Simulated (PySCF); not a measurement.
Run report: C$_{2}$H$_{4}$F$_{2}$K (charge +1), geometry relaxation

The run: geometry relaxation of C$_{2}$H$_{4}$F$_{2}$K, charge +1. Method and program: PBE0-D3(BJ)/def2-SVP geometry optimisation, gas phase (PySCF 2.14.0).

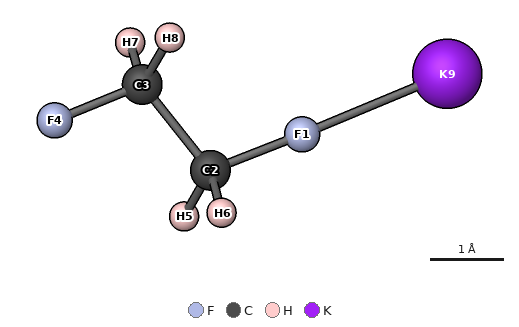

**Figure 1.** The starting structure (ball-and-stick view, seen at a tilt; atoms are numbered from 1 in the order of the input). Sticks mark near contacts. Bond lengths as drawn: C–C 1.52 Å, C–F 1.36 to 1.41 Å, C–H 1.09 to 1.10 Å and F–K 2.25 Å.

### The input
```
{"job": {"xc": "PBE0", "basis": "def2-SVP", "d3": "d3bj", "grid": 1, "kind": "geom"}, "charge": 1, "multiplicity": 1}
F      1.240622     1.192757    -0.717620
C      0.780999    -0.033202    -0.203738
C     -0.697025     0.100803     0.142627
F     -1.118642    -1.082670     0.659461
H      0.941960    -0.785581    -0.979166
H      1.377627    -0.252338     0.684775
H     -1.298877     0.306010    -0.751455
H     -0.856204     0.872312     0.906517
K      1.930177     3.166783    -1.553299
```

The first line tells a small driver script what to run in PySCF; the rest is the geometry in Å.

Hardware: 1 CPU thread, shared host.

Launched with:
```bash
OMP_NUM_THREADS=1 python <driver script> task.json out
```

### What the program printed
```
step   0  E = -877.31290271  max force = 0.017789
step   1  E = -877.31706271  max force = 0.004235
step   2  E = -877.31705999  max force = 0.004127
step   3  E = -877.31703406  max force = 0.001989
step   4  E = -877.31698376  max force = 0.000892
step   5  E = -877.31701770  max force = 0.001118
step   6  E = -877.31707331  max force = 0.001230
step   7  E = -877.31710459  max force = 0.001176
step   8  E = -877.31722495  max force = 0.002373
step   9  E = -877.31736654  max force = 0.004456
step  10  E = -877.31742273  max force = 0.004163
step  11  E = -877.31746576  max force = 0.002623
step  12  E = -877.31744000  max force = 0.003217
step  13  E = -877.31751858  max force = 0.002518
step  14  E = -877.31756019  max force = 0.001323
step  15  E = -877.31756627  max force = 0.000416
optimisation converged
```

### Trajectory as extended XYZ (Å, eV, eV/Å), 16 frames, from step=0 to step=15
```
9
Properties=species:S:1:pos:R:3:forces:R:3 step=0 energy=-23872.90006
F     1.2406    1.1928   -0.7176   -0.2617  -0.5331   0.2653
C     0.7810   -0.0332   -0.2037   -0.5655  -0.0610   0.1633
C    -0.6970    0.1008    0.1426    0.0964  -0.3796   0.1138
F    -1.1186   -1.0827    0.6595    0.1840  -0.2449   0.0220
H     0.9420   -0.7856   -0.9792    0.0596  -0.1997  -0.0865
H     1.3776   -0.2523    0.6848    0.1153  -0.1209   0.1412
H    -1.2989    0.3060   -0.7515   -0.0069   0.2868  -0.1890
H    -0.8562    0.8723    0.9065    0.0367   0.3376  -0.0370
K     1.9302    3.1668   -1.5533    0.3420   0.9147  -0.3931
9
Properties=species:S:1:pos:R:3:forces:R:3 step=1 energy=-23873.01326
F     1.2108    1.1856   -0.6926   -0.0770   0.0027   0.0653
C     0.7553   -0.0576   -0.1860    0.0857   0.2178  -0.1045
C    -0.7150    0.0577    0.1566    0.0663  -0.0945   0.0042
F    -1.0999   -1.1475    0.6570   -0.0008   0.0147  -0.0192
H     0.9337   -0.8093   -0.9674   -0.0177  -0.0283   0.0217
H     1.3612   -0.2862    0.7016   -0.0248  -0.0317   0.0031
H    -1.3094    0.2914   -0.7435    0.0072   0.0313   0.0123
H    -0.8768    0.8435    0.9144   -0.0075   0.0132  -0.0291
K     2.0405    3.4073   -1.6521   -0.0315  -0.1252   0.0463
9
Properties=species:S:1:pos:R:3:forces:R:3 step=2 energy=-23873.01318
F     1.1858    1.3314   -0.3671    0.0166   0.0548   0.0241
C     0.7788    0.0284   -0.0092    0.0467  -0.0865  -0.2122
C    -0.7295   -0.0548   -0.0851    0.0305   0.0298  -0.0965
F    -1.0718   -1.3511    0.1381   -0.0244   0.0370   0.0518
H     1.2324   -0.6704   -0.7293    0.0189   0.0424   0.0548
H     1.1628   -0.1782    0.9985   -0.0222   0.0293   0.0272
H    -1.0773    0.2536   -1.0889    0.0279  -0.0121   0.0593
H    -1.1950    0.6018    0.6671   -0.0741  -0.0229   0.0472
K     2.0145    3.5232   -1.3359   -0.0197  -0.0718   0.0444
9
Properties=species:S:1:pos:R:3:forces:R:3 step=3 energy=-23873.01248
F     1.1743    1.3659   -0.2320    0.0282   0.0732  -0.0458
C     0.7770    0.0385    0.0213   -0.0193  -0.1023   0.0516
C    -0.7181   -0.0729   -0.1769   -0.0535   0.0577   0.0544
F    -1.0582   -1.3730    0.0235    0.0077  -0.0048  -0.0161
H     1.3141   -0.6145   -0.6806    0.0306   0.0103  -0.0124
H     1.0720   -0.2047    1.0520   -0.0156   0.0111  -0.0194
H    -0.9940    0.2348   -1.2003   -0.0034  -0.0247  -0.0295
H    -1.2586    0.5704    0.5394    0.0194  -0.0195  -0.0070
K     1.9925    3.5394   -1.1585    0.0060  -0.0011   0.0241
9
Properties=species:S:1:pos:R:3:forces:R:3 step=4 energy=-23873.01111
F     1.1572    1.3899   -0.1238   -0.0459  -0.0199  -0.0315
C     0.7620    0.0490    0.0769    0.0082   0.0299   0.0256
C    -0.7018   -0.0925   -0.2784   -0.0173  -0.0237   0.0190
F    -1.0231   -1.4058   -0.1382    0.0083  -0.0075  -0.0002
H     1.3896   -0.5812   -0.5683    0.0037  -0.0151  -0.0098
H     0.9513   -0.1935    1.1313    0.0001  -0.0093   0.0029
H    -0.8789    0.2240   -1.3208    0.0053   0.0082  -0.0187
H    -1.3325    0.5178    0.3904    0.0209   0.0147  -0.0061
K     1.9770    3.5768   -0.9814    0.0166   0.0226   0.0188
9
Properties=species:S:1:pos:R:3:forces:R:3 step=5 energy=-23873.01203
F     1.1532    1.3915   -0.1311   -0.0575  -0.0291  -0.0367
C     0.7607    0.0501    0.0739    0.0197   0.0281   0.0216
C    -0.7032   -0.0954   -0.2793    0.0012  -0.0187   0.0030
F    -1.0213   -1.4088   -0.1335    0.0054  -0.0026   0.0020
H     1.3895   -0.5814   -0.5694   -0.0018  -0.0048  -0.0034
H     0.9506   -0.1885    1.1291    0.0037  -0.0093   0.0038
H    -0.8815    0.2169   -1.3232    0.0039   0.0043  -0.0047
H    -1.3326    0.5172    0.3882    0.0094   0.0124  -0.0049
K     1.9853    3.5830   -0.9670    0.0160   0.0197   0.0194
9
Properties=species:S:1:pos:R:3:forces:R:3 step=6 energy=-23873.01354
F     1.1466    1.3930   -0.1441   -0.0633  -0.0251  -0.0486
C     0.7588    0.0518    0.0697    0.0378   0.0112   0.0204
C    -0.7051   -0.0991   -0.2792    0.0159  -0.0127  -0.0178
F    -1.0198   -1.4123   -0.1235    0.0007   0.0052   0.0032
H     1.3879   -0.5829   -0.5711   -0.0068   0.0118   0.0069
H     0.9513   -0.1800    1.1261    0.0063  -0.0084   0.0007
H    -0.8857    0.2065   -1.3252    0.0019  -0.0044   0.0171
H    -1.3318    0.5180    0.3863   -0.0072   0.0079  -0.0027
K     1.9986    3.5896   -0.9512    0.0146   0.0146   0.0207
9
Properties=species:S:1:pos:R:3:forces:R:3 step=7 energy=-23873.01439
F     1.1429    1.3935   -0.1500   -0.0605  -0.0061  -0.0591
C     0.7584    0.0524    0.0669    0.0300   0.0094   0.0397
C    -0.7059   -0.1010   -0.2788    0.0039  -0.0090   0.0013
F    -1.0208   -1.4131   -0.1159    0.0050  -0.0020   0.0011
H     1.3871   -0.5823   -0.5735    0.0026   0.0027  -0.0036
H     0.9538   -0.1772    1.1234    0.0023  -0.0089  -0.0003
H    -0.8881    0.1998   -1.3253    0.0009  -0.0028   0.0001
H    -1.3325    0.5194    0.3842    0.0027   0.0067  -0.0015
K     2.0059    3.5931   -0.9433    0.0130   0.0101   0.0222
9
Properties=species:S:1:pos:R:3:forces:R:3 step=8 energy=-23873.01767
F     1.1280    1.3957   -0.1741   -0.0361   0.0793  -0.0949
C     0.7562    0.0559    0.0577   -0.0081   0.0009   0.1220
C    -0.7087   -0.1080   -0.2774   -0.0442   0.0004   0.0826
F    -1.0217   -1.4173   -0.0944    0.0173  -0.0365  -0.0011
H     1.3845   -0.5799   -0.5785    0.0400  -0.0398  -0.0500
H     0.9616   -0.1624    1.1152   -0.0127  -0.0117  -0.0070
H    -0.8967    0.1786   -1.3245   -0.0045   0.0081  -0.0747
H    -1.3367    0.5198    0.3785    0.0411   0.0015  -0.0022
K     2.0343    3.6022   -0.9147    0.0072  -0.0022   0.0252
9
Properties=species:S:1:pos:R:3:forces:R:3 step=9 energy=-23873.02152
F     1.1071    1.4001   -0.2097    0.0304   0.1893  -0.1162
C     0.7525    0.0628    0.0456   -0.0673  -0.0139   0.2291
C    -0.7126   -0.1182   -0.2760   -0.1137   0.0174   0.1896
F    -1.0200   -1.4243   -0.0683    0.0330  -0.0802  -0.0047
H     1.3807   -0.5761   -0.5828    0.0888  -0.0973  -0.1156
H     0.9708   -0.1370    1.1049   -0.0367  -0.0168  -0.0184
H    -0.9082    0.1504   -1.3232   -0.0181   0.0197  -0.1789
H    -1.3450    0.5164    0.3710    0.0878  -0.0038  -0.0083
K     2.0755    3.6105   -0.8738   -0.0042  -0.0144   0.0233
9
Properties=species:S:1:pos:R:3:forces:R:3 step=10 energy=-23873.02305
F     1.0882    1.4056   -0.2439    0.1039   0.1782  -0.0817
C     0.7498    0.0664    0.0245   -0.0735  -0.0265   0.2141
C    -0.7189   -0.1301   -0.2720   -0.1419   0.0759   0.1814
F    -1.0273   -1.4241    0.0013    0.0421  -0.0585  -0.0318
H     1.3727   -0.5725   -0.6096    0.0920  -0.0776  -0.1180
H     0.9879   -0.1268    1.0809   -0.0632  -0.0088  -0.0160
H    -0.9262    0.0944   -1.3275   -0.0289  -0.0244  -0.1813
H    -1.3452    0.5362    0.3488    0.1004  -0.0080   0.0126
K     2.1198    3.6357   -0.8147   -0.0310  -0.0502   0.0207
9
Properties=species:S:1:pos:R:3:forces:R:3 step=11 energy=-23873.02422
F     1.1001    1.4024   -0.2263    0.0542   0.1349  -0.0926
C     0.7527    0.0607    0.0268   -0.0404  -0.0197   0.1240
C    -0.7177   -0.1248   -0.2722   -0.0847   0.0579   0.0978
F    -1.0325   -1.4166    0.0054    0.0261  -0.0385  -0.0213
H     1.3744   -0.5741   -0.6162    0.0572  -0.0404  -0.0603
H     0.9852   -0.1465    1.0812   -0.0417  -0.0057  -0.0018
H    -0.9242    0.0955   -1.3311   -0.0133  -0.0268  -0.0950
H    -1.3353    0.5493    0.3475    0.0672  -0.0094   0.0225
K     2.0982    3.6389   -0.8272   -0.0246  -0.0521   0.0268
9
Properties=species:S:1:pos:R:3:forces:R:3 step=12 energy=-23873.02352
F     1.1113    1.4017   -0.2289    0.0286   0.1615  -0.0706
C     0.7532    0.0681    0.0425   -0.1654  -0.0022   0.1458
C    -0.7136   -0.1189   -0.2791   -0.0732   0.0055   0.1627
F    -1.0112   -1.4253   -0.0618    0.0176  -0.1298   0.0388
H     1.3820   -0.5774   -0.5786    0.0850  -0.1086  -0.0953
H     0.9611   -0.1212    1.1052    0.0043  -0.0088  -0.0098
H    -0.9184    0.1324   -1.3292    0.0167   0.0732  -0.1553
H    -1.3475    0.5155    0.3670    0.0839   0.0030  -0.0295
K     2.0839    3.6097   -0.8494    0.0024   0.0060   0.0132
9
Properties=species:S:1:pos:R:3:forces:R:3 step=13 energy=-23873.02566
F     1.1068    1.4025   -0.2379    0.0373   0.1295  -0.0675
C     0.7520    0.0667    0.0332   -0.1011  -0.0136   0.1269
C    -0.7162   -0.1228   -0.2776   -0.0634   0.0220   0.1281
F    -1.0176   -1.4232   -0.0265    0.0176  -0.0658   0.0054
H     1.3783   -0.5783   -0.5933    0.0659  -0.0706  -0.0712
H     0.9686   -0.1239    1.0940   -0.0087  -0.0080  -0.0081
H    -0.9222    0.1096   -1.3330   -0.0016   0.0231  -0.1171
H    -1.3423    0.5312    0.3555    0.0617  -0.0039  -0.0117
K     2.0933    3.6229   -0.8266   -0.0077  -0.0125   0.0151
9
Properties=species:S:1:pos:R:3:forces:R:3 step=14 energy=-23873.02679
F     1.1066    1.4029   -0.2529    0.0335   0.0626  -0.0426
C     0.7511    0.0667    0.0248   -0.0402  -0.0175   0.0680
C    -0.7185   -0.1255   -0.2777   -0.0321   0.0182   0.0614
F    -1.0203   -1.4204    0.0050    0.0077  -0.0107  -0.0103
H     1.3760   -0.5818   -0.6028    0.0315  -0.0254  -0.0316
H     0.9715   -0.1205    1.0853   -0.0102  -0.0020  -0.0047
H    -0.9267    0.0851   -1.3392   -0.0075  -0.0052  -0.0537
H    -1.3377    0.5456    0.3428    0.0284  -0.0044   0.0021
K     2.0988    3.6326   -0.7977   -0.0111  -0.0156   0.0113
9
Properties=species:S:1:pos:R:3:forces:R:3 step=15 energy=-23873.02696
F     1.1107    1.4017   -0.2663    0.0178  -0.0055  -0.0169
C     0.7512    0.0662    0.0202    0.0004  -0.0118   0.0036
C    -0.7192   -0.1257   -0.2791    0.0035  -0.0006  -0.0037
F    -1.0213   -1.4169    0.0223   -0.0039   0.0214  -0.0107
H     1.3761   -0.5877   -0.6048   -0.0022   0.0110   0.0061
H     0.9701   -0.1148    1.0818   -0.0008   0.0018   0.0002
H    -0.9285    0.0698   -1.3451   -0.0037  -0.0104   0.0097
H    -1.3328    0.5558    0.3342   -0.0043  -0.0006   0.0061
K     2.0945    3.6362   -0.7754   -0.0067  -0.0052   0.0056
```

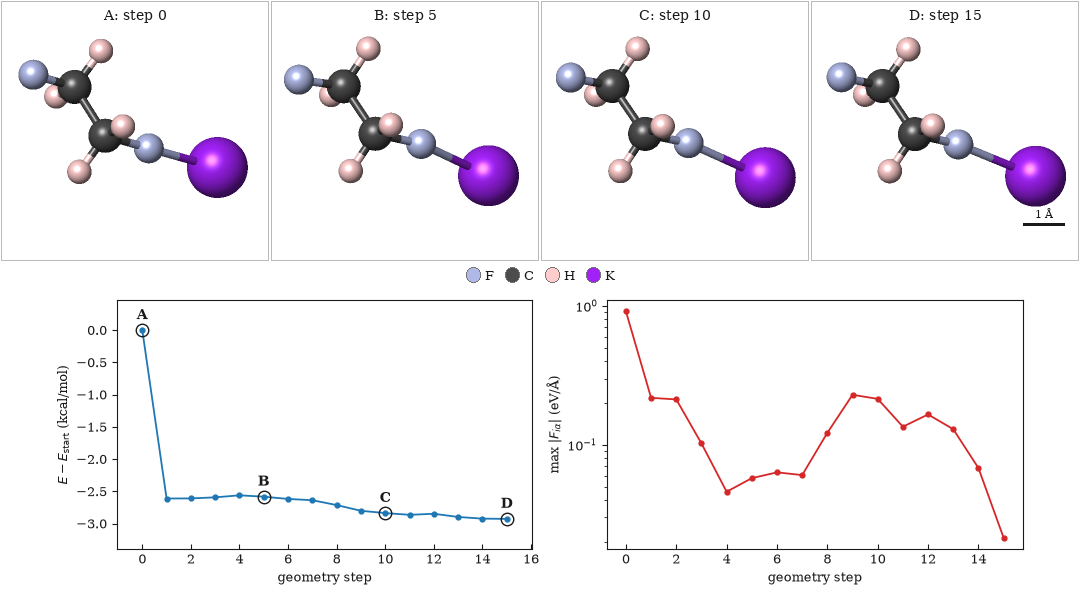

**Figure 2.** Frames of the relaxation (ball-and-stick view, seen at a tilt) above the curves, on which the letters mark them (steps are counted from 0).

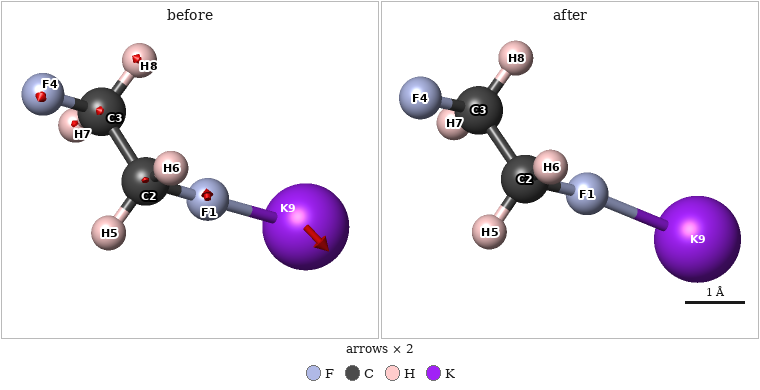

**Figure 3.** Before (left) and after (right) the relaxation, at one scale (ball-and-stick view, seen at a tilt). The red arrows give the displacements, magnified 2 times. Over 15 geometry steps the energy falls by 2.93 kcal/mol. Largest force component: 0.91 eV/Å at the start, 0.021 eV/Å at the end. The atom that moves furthest after the best rigid fit is K9 (0.30 Å). By element the largest moves are K 0.30 Å, F 0.11 Å, H 0.08 Å, C 0.07 Å. Among the contacts that change: F1–K9 2.252 → 2.494 Å, C2–C3 1.524 → 1.513 Å, C2–H5 1.092 → 1.099 Å, C3–H7 1.097 → 1.104 Å. Among the angles that change: C2–F1–K9 178.7° → 171.5°, F4–C3–H7 107.6° → 109.9°, H7–C3–H8 110.9° → 108.8°. (Atoms are counted from 1 in the order of the input.)

### Results in brief

| quantity | value |
| --- | --- |
| outcome | converged |
| total energy | −877.317566 hartree |
| point group | C1 |
| wall time | 77 s |
| peak memory | 0.43 GiB |

Hardware used: one thread of Intel Xeon Platinum 8175M. The machine was shared with other jobs.
